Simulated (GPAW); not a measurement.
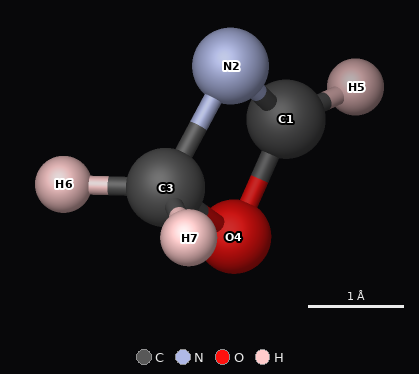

**Figure 1.** The input geometry (ball-and-stick view, seen at a tilt; atoms are numbered from 1 in the order of the input).

## C₂H₃NO: property calculation

System: C₂H₃NO, SMILES C1=NCO1.
Method: PBE/dzp, scalar-relativistic datasets (GPAW 26.7.0).

The geometry comes from this level: GFN2-xTB.

The input (run.py):
```python
import numpy as np
from ase.io import read
from ase.units import Debye
from gpaw import GPAW

# Structure
molecule = read("gs.xyz")
molecule.center(vacuum=4.5)

# Calculator
calc = GPAW(mode="lcao", basis="dzp", h=0.18, xc="PBE", maxiter=150, txt="-")
molecule.calc = calc

energy = molecule.get_potential_energy()
print(f"Energy = {energy:.5f} eV")
forces = molecule.get_forces()
print("Forces (eV/Ang)")
for symbol, f in zip(molecule.symbols, forces):
    print(f'{symbol:2} {f[0]:9.4f} {f[1]:9.4f} {f[2]:9.4f}')
dipole = molecule.get_dipole_moment() / Debye
print(f"Dipole = {np.linalg.norm(dipole):.3f} D")
homo, lumo = calc.get_homo_lumo()
print(f"HOMO                    {homo:.3f} eV")
print(f"LUMO                    {lumo:.3f} eV")
print(f"Gap = {lumo - homo:.3f} eV")
```

File gs.xyz:
```
7

C     -0.955230     0.323200    -0.321320
N     -0.417170     0.500820     0.828660
C      0.720380    -0.230300     0.278730
O      0.009870    -0.364940    -0.970970
H     -1.902180     0.605750    -0.741190
H      0.913920    -1.191680     0.750300
H      1.630410     0.357150     0.175790
```

Hardware: 1 thread of Arm Neoverse V1, 24 GiB of memory available, shared host.

Run as:
```bash
OMP_NUM_THREADS=1 python run.py
```

Output:
```
__  _  _
 | _ |_)|_||  |
 |__||  | ||/\| - 26.7.0

units:  Angstrom and eV
cores:  1
OpenMP: False

Versions:
  Python: 3.12.14
  ASE:    3.29.0
  Numpy:  2.5.5
  Scipy:  1.18.1
  Libxc:  7.0.0

        _gpaw.cpython-312-aarch64-linux-gnu.so

Input parameters:
  mode=LCAO(),
  basis={'default': 'dzp'},
  h=0.18,
  maxiter=150,
  xc=XC(name='PBE')
        .------------------------------.
       /|                              |
      / |                              |
     /  |                              |
    /   |                              |
   /    |                              |
  /     |                              |
 *      |                              |
 |      |           N                  |
 |      |                H             |
 |      |       H C   H                |
 |      |           O                  |
 |      |                              |
 |      .------------------------------.
 |     /                              /
 |    /                              /
 |   /                              /
 |  /                              /
 | /                              /
 |/                              /
 *------------------------------*

Atoms  # Å, Bohr magnetons
|   | symbol |        x |        y |        z |    initial magnetic moments |
|---|--------|----------|----------|----------|-----------------------------|
| 0 |      C | 5.446950 | 6.014880 | 5.149650 | ( 0.0000,  0.0000,  0.0000) |
| 1 |      N | 5.985010 | 6.192500 | 6.299630 | ( 0.0000,  0.0000,  0.0000) |
| 2 |      C | 7.122560 | 5.461380 | 5.749700 | ( 0.0000,  0.0000,  0.0000) |
| 3 |      O | 6.412050 | 5.326740 | 4.500000 | ( 0.0000,  0.0000,  0.0000) |
| 4 |      H | 4.500000 | 6.297430 | 4.729780 | ( 0.0000,  0.0000,  0.0000) |
| 5 |      H | 7.316100 | 4.500000 | 6.221270 | ( 0.0000,  0.0000,  0.0000) |
| 6 |      H | 8.032590 | 6.048830 | 5.646760 | ( 0.0000,  0.0000,  0.0000) |

Unit cell  # Å
| periodic |         x |         y |         z |   lengths |    angles |
|----------|-----------|-----------|-----------|-----------|-----------|
|       no | 12.532590 |  0.000000 |  0.000000 | 12.532590 | 90.000000 |
|       no |  0.000000 | 10.797430 |  0.000000 | 10.797430 | 90.000000 |
|       no |  0.000000 |  0.000000 | 10.799630 | 10.799630 | 90.000000 |

Number of symmetries: 1
Symmetry operations  # r_c * U_cc + t_c -> r_c
|   | kind |            matrix            |
|---|------|------------------------------|
| 0 |  E   |  1, 0, 0,  0, 1, 0,  0, 0, 1 |

BZ-sampling:
  Number of BZ points: 1
  Number of IBZ points: 1

  Monkhorst-Pack size: [1, 1, 1]
  Monkhorst-Pack shift: [0, 0, 0]

K-points  # in reciprocal-cell coordinates
|   |                                coordinates |     weight |
|---|--------------------------------------------|------------|
| 0 | (  0.00000000,   0.00000000,   0.00000000) | 1.00000000 |

basis functions: 67
Spin-components: 1 (collinear spins)
Bands:           18
Projectors:      29
Spin-degeneracy: 2
Datatype:        <class 'float'>

  Storage: CPU
  Wave functions: 9_648 bytes (9_648 per core)

Parallelization:
  kpt:    1
  domain: 1
  band:   1

Density:
  Valence electrons: 22.0
  Components: 1
  Grid points: [68 60 60]
  Charge: 0.0  # |e|

Potential:
  Grid points: [68 60 60]

species:
  C:
    name:    Carbon
    Z:       6.0
    valence: 4
    core:    2
    charge:  0.0  # [|e|]
    file:    C.PBE.gz
    compensation charges:
      type: gauss
      rc: 0.20  # [Å]
      lmax: 2
    cutoffs:
      filter: 1.14  # [Å]
      core: 1.14  # [Å]
    projectors
    | kind |    occ | energy [eV] | rcut [Å] |
    |------|--------|-------------|----------|
    |   2s |  2.000 |     -13.751 |    0.635 |
    |   2p |  2.000 |      -5.284 |    0.635 |
    |    s |        |      13.461 |    0.635 |
    |    p |        |      21.927 |    0.635 |
    |    d |        |       0.000 |    0.635 |

    LCAO basis set for C:
      Name: dzp
      File: C.dzp.basis.gz
      Number of radial functions: 5
      Number of spherical harmonics: 13
        l=0, rc=5.5469 Bohr: 2s-sz confined orbital
        l=1, rc=6.6719 Bohr: 2p-sz confined orbital
        l=0, rc=3.0312 Bohr: 2s-dz split-valence wave
        l=1, rc=3.7500 Bohr: 2p-dz split-valence wave
        l=2, rc=6.6719 Bohr: d-type Gaussian polarization
      Number of RI-basis functions 0

  N:
    name:    Nitrogen
    Z:       7.0
    valence: 5
    core:    2
    charge:  0.0  # [|e|]
    file:    N.PBE.gz
    compensation charges:
      type: gauss
      rc: 0.18  # [Å]
      lmax: 2
    cutoffs:
      filter: 1.11  # [Å]
      core: 0.96  # [Å]
    projectors
    | kind |    occ | energy [eV] | rcut [Å] |
    |------|--------|-------------|----------|
    |   2s |  2.000 |     -18.583 |    0.603 |
    |   2p |  3.000 |      -7.089 |    0.529 |
    |    s |        |       8.629 |    0.603 |
    |    p |        |      20.123 |    0.529 |
    |    d |        |       0.000 |    0.577 |

    LCAO basis set for N:
      Name: dzp
      File: N.dzp.basis.gz
      Number of radial functions: 5
      Number of spherical harmonics: 13
        l=0, rc=4.8594 Bohr: 2s-sz confined orbital
        l=1, rc=6.0625 Bohr: 2p-sz confined orbital
        l=0, rc=2.6094 Bohr: 2s-dz split-valence wave
        l=1, rc=3.2656 Bohr: 2p-dz split-valence wave
        l=2, rc=6.0625 Bohr: d-type Gaussian polarization
      Number of RI-basis functions 0

  O:
    name:    Oxygen
    Z:       8.0
    valence: 6
    core:    2
    charge:  0.0  # [|e|]
    file:    O.PBE.gz
    compensation charges:
      type: gauss
      rc: 0.21  # [Å]
      lmax: 2
    cutoffs:
      filter: 1.17  # [Å]
      core: 0.83  # [Å]
    projectors
    | kind |    occ | energy [eV] | rcut [Å] |
    |------|--------|-------------|----------|
    |   2s |  2.000 |     -23.961 |    0.688 |
    |   2p |  4.000 |      -9.029 |    0.598 |
    |    s |        |       3.251 |    0.688 |
    |    p |        |      18.182 |    0.598 |
    |    d |        |       0.000 |    0.619 |

    LCAO basis set for O:
      Name: dzp
      File: O.dzp.basis.gz
      Number of radial functions: 5
      Number of spherical harmonics: 13
        l=0, rc=4.3438 Bohr: 2s-sz confined orbital
        l=1, rc=5.3906 Bohr: 2p-sz confined orbital
        l=0, rc=2.2969 Bohr: 2s-dz split-valence wave
        l=1, rc=2.8906 Bohr: 2p-dz split-valence wave
        l=2, rc=5.3906 Bohr: d-type Gaussian polarization
      Number of RI-basis functions 0

  H:
    name:    Hydrogen
    Z:       1.0
    valence: 1
    core:    0
    charge:  0.0  # [|e|]
    file:    H.PBE.gz
    compensation charges:
      type: gauss
      rc: 0.15  # [Å]
      lmax: 2
    cutoffs:
      filter: 0.85  # [Å]
      core: 0.53  # [Å]
    projectors
    | kind |    occ | energy [eV] | rcut [Å] |
    |------|--------|-------------|----------|
    |   1s |  1.000 |      -6.494 |    0.476 |
    |    s |        |      20.717 |    0.476 |
    |    p |        |       0.000 |    0.476 |

    LCAO basis set for H:
      Name: dzp
      File: H.dzp.basis.gz
      Number of radial functions: 3
      Number of spherical harmonics: 5
        l=0, rc=6.4219 Bohr: 1s-sz confined orbital
        l=0, rc=3.6094 Bohr: 1s-dz split-valence wave
        l=1, rc=6.4219 Bohr: p-type Gaussian polarization
      Number of RI-basis functions 0

Reference energy: -5615.300523  # eV

eigensolver:
  <gpaw.new.lcao.eigensolver.LCAOEigensolver object at 0xf95394e95250>
density mixing:
  MSR1-Mixer
  Pratt-step length: 0.05
  Maximum mixing coefficient: 0.75
  Old densities: 10
  SVD Regularization: 0.005
  Good broyden scale: 1.0
  Trust region scale: 1.0
  Backstep threshold: 4.0
  History deletion threshold: 6.0
  Fourier metric: weight=20.0, sigma=0.015

occupation numbers:
  # Zero width

FastPoissonSolver using
    Stencil: 6*3+1=19 point O(h^6) finite-difference Laplacian
    FFT axes: []
    FST axes: [np.int64(1), np.int64(2), np.int64(0)]

xc functional:
  name: PBE with 2 nearest neighbor stencil
interpolation: tri-quintic # 5. degree polynomial

        .------------------------------.
       /|                              |
      / |                              |
     /  |                              |
    /   |                              |
   /    |                              |
  /     |                              |
 *      |                              |
 |      |           N                  |
 |      |                H             |
 |      |       H C   H                |
 |      |           O                  |
 |      |                              |
 |      .------------------------------.
 |     /                              /
 |    /                              /
 |   /                              /
 |  /                              /
 | /                              /
 |/                              /
 *------------------------------*

Atoms  # Å, Bohr magnetons
|   | symbol |        x |        y |        z |    initial magnetic moments |
|---|--------|----------|----------|----------|-----------------------------|
| 0 |      C | 5.446950 | 6.014880 | 5.149650 | ( 0.0000,  0.0000,  0.0000) |
| 1 |      N | 5.985010 | 6.192500 | 6.299630 | ( 0.0000,  0.0000,  0.0000) |
| 2 |      C | 7.122560 | 5.461380 | 5.749700 | ( 0.0000,  0.0000,  0.0000) |
| 3 |      O | 6.412050 | 5.326740 | 4.500000 | ( 0.0000,  0.0000,  0.0000) |
| 4 |      H | 4.500000 | 6.297430 | 4.729780 | ( 0.0000,  0.0000,  0.0000) |
| 5 |      H | 7.316100 | 4.500000 | 6.221270 | ( 0.0000,  0.0000,  0.0000) |
| 6 |      H | 8.032590 | 6.048830 | 5.646760 | ( 0.0000,  0.0000,  0.0000) |

Unit cell  # Å
| periodic |         x |         y |         z |   lengths |    angles |
|----------|-----------|-----------|-----------|-----------|-----------|
|       no | 12.532590 |  0.000000 |  0.000000 | 12.532590 | 90.000000 |
|       no |  0.000000 | 10.797430 |  0.000000 | 10.797430 | 90.000000 |
|       no |  0.000000 |  0.000000 | 10.799630 | 10.799630 | 90.000000 |

Number of symmetries: 1
Symmetry operations  # r_c * U_cc + t_c -> r_c
|   | kind |            matrix            |
|---|------|------------------------------|
| 0 |  E   |  1, 0, 0,  0, 1, 0,  0, 0, 1 |

BZ-sampling:
  Number of BZ points: 1
  Number of IBZ points: 1

  Monkhorst-Pack size: [1, 1, 1]
  Monkhorst-Pack shift: [0, 0, 0]

K-points  # in reciprocal-cell coordinates
|   |                                coordinates |     weight |
|---|--------------------------------------------|------------|
| 0 | (  0.00000000,   0.00000000,   0.00000000) | 1.00000000 |

basis functions: 67
Spin-components: 1 (collinear spins)
Bands:           18
Projectors:      29
Spin-degeneracy: 2
Datatype:        <class 'float'>

  Storage: CPU
  Wave functions: 9_648 bytes (9_648 per core)

Parallelization:
  kpt:    1
  domain: 1
  band:   1

Density:
  Valence electrons: 22.0
  Components: 1
  Grid points: [68 60 60]
  Charge: 0.0  # |e|

Potential:
  Grid points: [68 60 60]

species:
  C:
    name:    Carbon
    Z:       6.0
    valence: 4
    core:    2
    charge:  0.0  # [|e|]
    file:    C.PBE.gz
    compensation charges:
      type: gauss
      rc: 0.20  # [Å]
      lmax: 2
    cutoffs:
      filter: 1.14  # [Å]
      core: 1.14  # [Å]
    projectors
    | kind |    occ | energy [eV] | rcut [Å] |
    |------|--------|-------------|----------|
    |   2s |  2.000 |     -13.751 |    0.635 |
    |   2p |  2.000 |      -5.284 |    0.635 |
    |    s |        |      13.461 |    0.635 |
    |    p |        |      21.927 |    0.635 |
    |    d |        |       0.000 |    0.635 |

    LCAO basis set for C:
      Name: dzp
      File: C.dzp.basis.gz
      Number of radial functions: 5
      Number of spherical harmonics: 13
        l=0, rc=5.5469 Bohr: 2s-sz confined orbital
        l=1, rc=6.6719 Bohr: 2p-sz confined orbital
        l=0, rc=3.0312 Bohr: 2s-dz split-valence wave
        l=1, rc=3.7500 Bohr: 2p-dz split-valence wave
        l=2, rc=6.6719 Bohr: d-type Gaussian polarization
      Number of RI-basis functions 0

  N:
    name:    Nitrogen
    Z:       7.0
    valence: 5
    core:    2
    charge:  0.0  # [|e|]
    file:    N.PBE.gz
    compensation charges:
      type: gauss
      rc: 0.18  # [Å]
      lmax: 2
    cutoffs:
      filter: 1.11  # [Å]
      core: 0.96  # [Å]
    projectors
    | kind |    occ | energy [eV] | rcut [Å] |
    |------|--------|-------------|----------|
    |   2s |  2.000 |     -18.583 |    0.603 |
    |   2p |  3.000 |      -7.089 |    0.529 |
    |    s |        |       8.629 |    0.603 |
    |    p |        |      20.123 |    0.529 |
    |    d |        |       0.000 |    0.577 |

    LCAO basis set for N:
      Name: dzp
      File: N.dzp.basis.gz
      Number of radial functions: 5
      Number of spherical harmonics: 13
        l=0, rc=4.8594 Bohr: 2s-sz confined orbital
        l=1, rc=6.0625 Bohr: 2p-sz confined orbital
        l=0, rc=2.6094 Bohr: 2s-dz split-valence wave
        l=1, rc=3.2656 Bohr: 2p-dz split-valence wave
        l=2, rc=6.0625 Bohr: d-type Gaussian polarization
      Number of RI-basis functions 0

  O:
    name:    Oxygen
    Z:       8.0
    valence: 6
    core:    2
    charge:  0.0  # [|e|]
    file:    O.PBE.gz
    compensation charges:
      type: gauss
      rc: 0.21  # [Å]
      lmax: 2
    cutoffs:
      filter: 1.17  # [Å]
      core: 0.83  # [Å]
    projectors
    | kind |    occ | energy [eV] | rcut [Å] |
    |------|--------|-------------|----------|
    |   2s |  2.000 |     -23.961 |    0.688 |
    |   2p |  4.000 |      -9.029 |    0.598 |
    |    s |        |       3.251 |    0.688 |
    |    p |        |      18.182 |    0.598 |
    |    d |        |       0.000 |    0.619 |

    LCAO basis set for O:
      Name: dzp
      File: O.dzp.basis.gz
      Number of radial functions: 5
      Number of spherical harmonics: 13
        l=0, rc=4.3438 Bohr: 2s-sz confined orbital
        l=1, rc=5.3906 Bohr: 2p-sz confined orbital
        l=0, rc=2.2969 Bohr: 2s-dz split-valence wave
        l=1, rc=2.8906 Bohr: 2p-dz split-valence wave
        l=2, rc=5.3906 Bohr: d-type Gaussian polarization
      Number of RI-basis functions 0

  H:
    name:    Hydrogen
    Z:       1.0
    valence: 1
    core:    0
    charge:  0.0  # [|e|]
    file:    H.PBE.gz
    compensation charges:
      type: gauss
      rc: 0.15  # [Å]
      lmax: 2
    cutoffs:
      filter: 0.85  # [Å]
      core: 0.53  # [Å]
    projectors
    | kind |    occ | energy [eV] | rcut [Å] |
    |------|--------|-------------|----------|
    |   1s |  1.000 |      -6.494 |    0.476 |
    |    s |        |      20.717 |    0.476 |
    |    p |        |       0.000 |    0.476 |

    LCAO basis set for H:
      Name: dzp
      File: H.dzp.basis.gz
      Number of radial functions: 3
      Number of spherical harmonics: 5
        l=0, rc=6.4219 Bohr: 1s-sz confined orbital
        l=0, rc=3.6094 Bohr: 1s-dz split-valence wave
        l=1, rc=6.4219 Bohr: p-type Gaussian polarization
      Number of RI-basis functions 0

Reference energy: -5615.300523  # eV

eigensolver:
  <gpaw.new.lcao.eigensolver.LCAOEigensolver object at 0xf95392dbc260>
density mixing:
  MSR1-Mixer
  Pratt-step length: 0.05
  Maximum mixing coefficient: 0.75
  Old densities: 10
  SVD Regularization: 0.005
  Good broyden scale: 1.0
  Trust region scale: 1.0
  Backstep threshold: 4.0
  History deletion threshold: 6.0
  Fourier metric: weight=20.0, sigma=0.015

occupation numbers:
  # Zero width

FastPoissonSolver using
    Stencil: 6*3+1=19 point O(h^6) finite-difference Laplacian
    FFT axes: []
    FST axes: [np.int64(1), np.int64(2), np.int64(0)]

xc functional:
  name: PBE with 2 nearest neighbor stencil
interpolation: tri-quintic # 5. degree polynomial

Initialization done in: 4.149 s

convergence criteria:
- Maximum [total energy] change in last 3 cyles: 0.0005 eV / valence electron
- Maximum integral of absolute [dens]ity change: 0.0001 electrons / valence electron
- Maximum integral of absolute [eigenst]ate change: 4e-08 eV^2 / valence electron
maximum number of iterations: 150

SCF iterations
|iter     |     time |      energy | eigst |  dens |
|---------|----------|-------------|-------|-------|
|iter:   1| 00:00:04 |  -41.625566 |      c|       |
|iter:   2| 00:00:05 |  -41.345408 |      c| -0.82 |
|iter:   3| 00:00:06 |  -40.265159 |      c| -0.85 |
|iter:   4| 00:00:06 |  -40.220251 |      c| -1.38 |
|iter:   5| 00:00:07 |  -40.192026 |      c| -1.83 |
|iter:   6| 00:00:07 |  -40.191753 |      c| -2.22 |
|iter:   7| 00:00:08 |  -40.191759c|      c| -2.95 |
|iter:   8| 00:00:09 |  -40.191759c|      c| -3.58 |
|iter:   9| 00:00:09 |  -40.191759c|      c| -4.02c|

Converged in 9 steps
SCF loop duration: 4.883 s (0.543 s/step)
Energy contributions relative to reference atoms: (reference = -5615.300523)

Energy contributions:
  Kinetic:          40.083752
  Coulomb:         -40.388803
  Zero:              0.602992
  External:          0.000000
  Xc:              -40.489700
  Entropy:           0.000000
  Spinorbit:         0.000000
  ----------------------------
  Free energy:     -40.191759
  Extrapolated:    -40.191759

dipole moment: (0.096112, -0.110031, -0.176257)  # |e|*Ang

Fermi level: -3.472
Eigenvalues  # (at kpt = [0.000, 0.000, 0.000])
| band index |      eig [eV] | occ [0-2] |
|------------|---------------|-----------|
|          0 |       -28.465 |     2.000 |
|        ... |               |           |
|          3 |       -14.149 |     2.000 |
|          4 |       -12.524 |     2.000 |
|          5 |       -12.465 |     2.000 |
|          6 |       -11.143 |     2.000 |
|          7 |        -9.407 |     2.000 |
|          8 |        -8.581 |     2.000 |
|          9 |        -6.317 |     2.000 |
|         10 |        -6.226 |     2.000 |
|         11 |        -0.718 |     0.000 |
|         12 |         1.334 |     0.000 |
|         13 |         2.207 |     0.000 |
|         14 |         2.672 |     0.000 |
|         15 |         3.602 |     0.000 |
|         16 |         4.081 |     0.000 |
|         17 |         5.944 |     0.000 |

Gap: 5.508 eV
Transition (v -> c):
  (s=0, k=0, n=10, [0.00, 0.00, 0.00]) -> (s=0, k=0, n=11, [0.00, 0.00, 0.00])
No difference between direct/indirect transitions
vacuum-level: 0.000  # V
Energy = -40.19176 eV

Forces  # eV/Ang
|        x |        y |        z |
|----------|----------|----------|
|  0.25627 | -0.09585 |  0.06701 |  # C    0
| -0.05292 |  1.03295 |  2.77390 |  # N    1
| -0.47441 |  0.37216 |  0.38066 |  # C    2
|  0.56858 | -1.29379 | -2.80031 |  # O    3
| -1.10914 |  0.28963 | -0.61421 |  # H    4
|  0.13080 | -0.82297 |  0.34028 |  # H    5
|  0.74471 |  0.49176 | -0.15682 |  # H    6

Force computation time: 0.233  # s
Forces (eV/Ang)
C     0.2563   -0.0959    0.0670
N    -0.0529    1.0329    2.7739
C    -0.4744    0.3722    0.3807
O     0.5686   -1.2938   -2.8003
H    -1.1091    0.2896   -0.6142
H     0.1308   -0.8230    0.3403
H     0.7447    0.4918   -0.1568
Dipole = 1.100 D
HOMO                    -6.226 eV
LUMO                    -0.718 eV
Gap = 5.508 eV
```

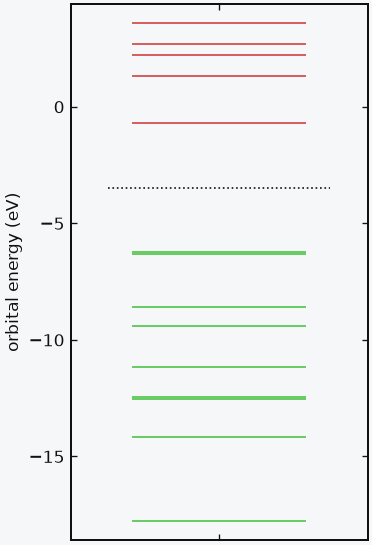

**Figure 2.** Orbital energies near the frontier; the dotted line parts filled from empty levels, and levels within 0.02 eV of each other stand side by side. Highest filled −6.23 eV, lowest empty −0.72 eV, 5.51 eV apart.

Summary:

```tsv
quantity	value
outcome	converged
energy relative to the program's reference atoms	−40.1918 eV
basis functions	67
largest force	3.137 eV/Å
HOMO	−6.23 eV
LUMO	−0.72 eV
dipole moment	1.10 D
wall time	10 s
peak memory	0.59 GiB
```
